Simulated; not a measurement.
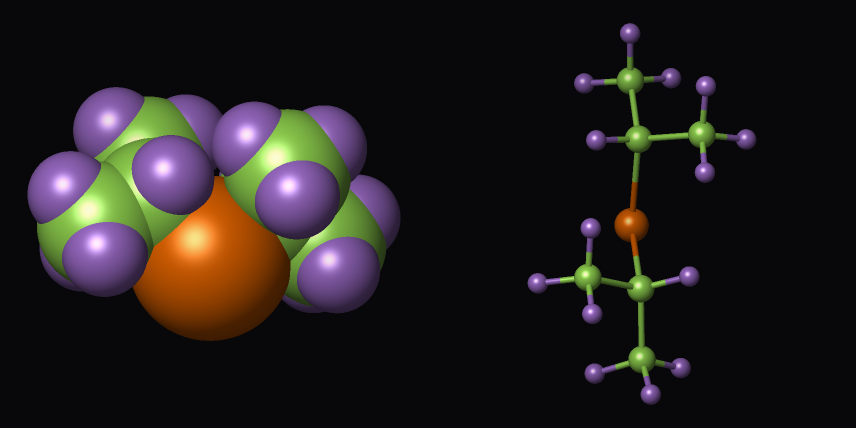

The same structure drawn twice, from different directions. Colours: carbon green, germanium orange, hydrogen purple.

Computed geometry: PBE-D4/def2-SVP optimisation. No frequency run is at hand to confirm it as a minimum.

**Give the formula.**

C6H14Ge, 21 atoms: 6 carbon, 14 hydrogen and 1 germanium.

**Write the SMILES.**

C[CH](C)[Ge][CH](C)C

**Count the bonded pairs by element.**

14 C–H, 4 C–C, 2 C–Ge.

The run behind this (21 atoms in its input) took 16 s of wall time on one NVIDIA H100 GPU, with 2 threads of AMD EPYC 7R13. The host and GPU were shared, so the time is rough. The program was a development build.
